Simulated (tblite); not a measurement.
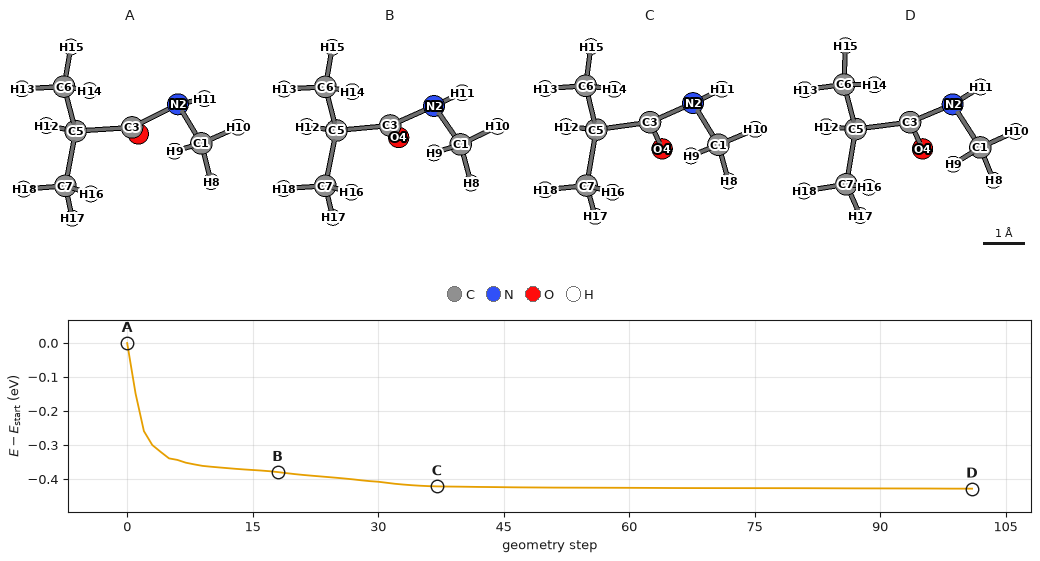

Frames of a relaxation of C₅H₁₁NO (charge −1, multiplicity 2), marked on the history of the run. A ball-and-stick model, seen face on.

Level of theory: tblite, GFN2-xTB geometry optimisation, gas phase. 

What happens along the run?

H11 moves most after the best rigid fit: 0.42 Å. By element the largest moves are H 0.42 Å, O 0.39 Å, N 0.19 Å, C 0.16 Å. Some distances before and after: C3–O4 1.235 → 1.305 Å, C5–C7 1.525 → 1.553 Å, C1–H10 1.083 → 1.099 Å, C5–C6 1.542 → 1.528 Å. Bond angles that change, for instance: N2–C3–C5 124.8° → 114.6°, N2–C3–O4 115.0° → 119.6°, C1–N2–C3 110.5° → 115.0°. Over 101 geometry steps the energy falls by 0.428 eV. From step 0 to 18: H11 moves most (0.21 Å), energy −0.379 eV. From step 18 to 37: O4 moves most (0.33 Å), energy −0.042 eV. From step 37 to 101: H9 moves most (0.24 Å), energy −0.007 eV.

| step | E − E(0), eV |
| --- | --- |
| 0 | 0.0000 |
| 1 | -0.1480 |
| 2 | -0.2586 |
| 3 | -0.2994 |
| 4 | -0.3196 |
| 5 | -0.3387 |
| 6 | -0.3432 |
| 7 | -0.3513 |
| 8 | -0.3563 |
| 9 | -0.3607 |
| 10 | -0.3632 |
| 15 | -0.3728 |
| 20 | -0.3848 |
| 24 | -0.3936 |
| 29 | -0.4055 |
| 34 | -0.4175 |
| 39 | -0.4216 |
| 44 | -0.4230 |
| 48 | -0.4240 |
| 53 | -0.4247 |
| 58 | -0.4250 |
| 63 | -0.4255 |
| 67 | -0.4259 |
| 72 | -0.4261 |
| 77 | -0.4262 |
| 82 | -0.4264 |
| 87 | -0.4268 |
| 91 | -0.4270 |
| 96 | -0.4273 |
| 101 | -0.4277 |

The GFN2-xTB geometry optimisation behind this (18 atoms in its input) needed 0.54 s (wall time) on one thread of Arm Neoverse V1, with a peak memory of 0.18 GiB. The host was shared with other jobs.
